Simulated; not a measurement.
Input

```
crystal:
  periodic: [false, false, false]
  atoms:
    - {symbol: Co, position_ang: [-0.077390, 0.329689, -0.867771]}
    - {symbol: C, position_ang: [1.202557, 0.004745, 1.036447]}
    - {symbol: C, position_ang: [0.326497, -1.112055, 0.833589]}
    - {symbol: C, position_ang: [-1.023521, -0.640712, 0.946227]}
    - {symbol: C, position_ang: [-0.984096, 0.776124, 1.106081]}
    - {symbol: C, position_ang: [0.399908, 1.175930, 1.151334]}
    - {symbol: H, position_ang: [2.298845, -0.024734, 1.010618]}
    - {symbol: H, position_ang: [0.633846, -2.155577, 0.694193]}
    - {symbol: H, position_ang: [-1.928277, -1.255403, 0.863550]}
    - {symbol: H, position_ang: [-1.852166, 1.438444, 1.212574]}
    - {symbol: H, position_ang: [0.770025, 2.199525, 1.290942]}
    - {symbol: C, position_ang: [1.391929, 0.308778, -1.938326]}
    - {symbol: O, position_ang: [2.283807, 0.154598, -2.665350]}
    - {symbol: C, position_ang: [-1.360427, -0.321466, -1.977063]}
    - {symbol: O, position_ang: [-2.081517, -0.877886, -2.697045]}
basis:
  gaussian: {orbitals: def2-TZVP, initial_orbitals: start.molden}
magnetization: {spin_polarized: true, initial_magnetization: 2}
hamiltonian: {xc: pbe0, dispersion: d4}
scf: {omitted_lower_state_checks: [starts]}
output: {orbitals: {seedname: orbitals}}
```

Command:

```sh
dft run in.yaml --threads 4 --pin off --events-out ev --progress --plain --max-ram 4787MiB
```

Geometry: PBE-D4/def2-SVP; ⟨S²⟩ = 2.06, above the pure value of 2.00.

These are results of UKS PBE0-D4/def2-TZVP, not measurements.

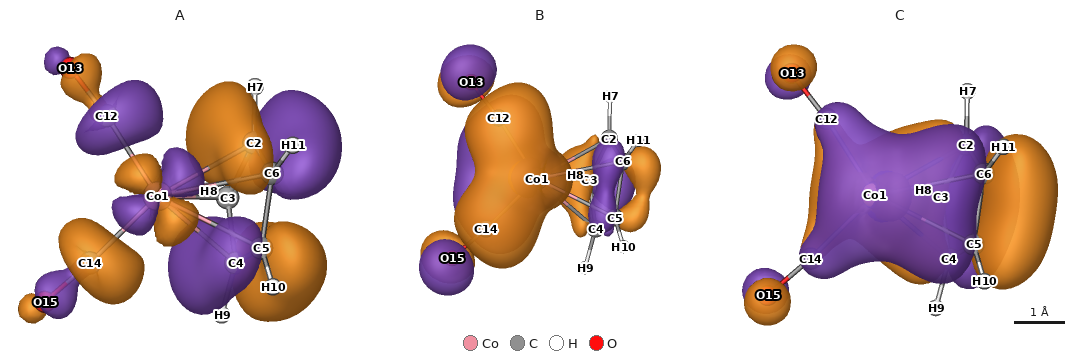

C7H5CoO2 (triplet). Three frontier orbitals at ±0.08 Å⁻³ᐟ² (orange and purple are the two phases), in no order.

> Order the three orbitals by energy and name them. All are α orbitals.

C is the HOMO−1 (α) (−6.44 eV). By Hirshfeld shares it lies mainly on C3 (about 20 %), Co1 (about 20 %), C6 (about 15 %), C5 (about 15 %) and C4 (about 5 %). A is the HOMO (α) (−5.38 eV). Its weight (Hirshfeld) is mainly on Co1 (about 30 %), C2 (about 20 %), C4 (about 15 %), C5 (about 10 %) and C6 (about 5 %). B is the LUMO (α) (−1.50 eV). It lies mainly on C12 (about 25 %), C14 (about 25 %), Co1 (about 15 %), O13 (about 10 %) and O15 (about 10 %).

> What is the gap between the highest occupied and lowest empty α orbitals?

3.88 eV between the orbital energies.

Run time: the PBE0-D4/def2-TZVP single point behind this (15 atoms in its input) took 32 s (wall time) on 4 threads of Arm Neoverse V2. The host was shared, so the time is rough. The program was a development build.
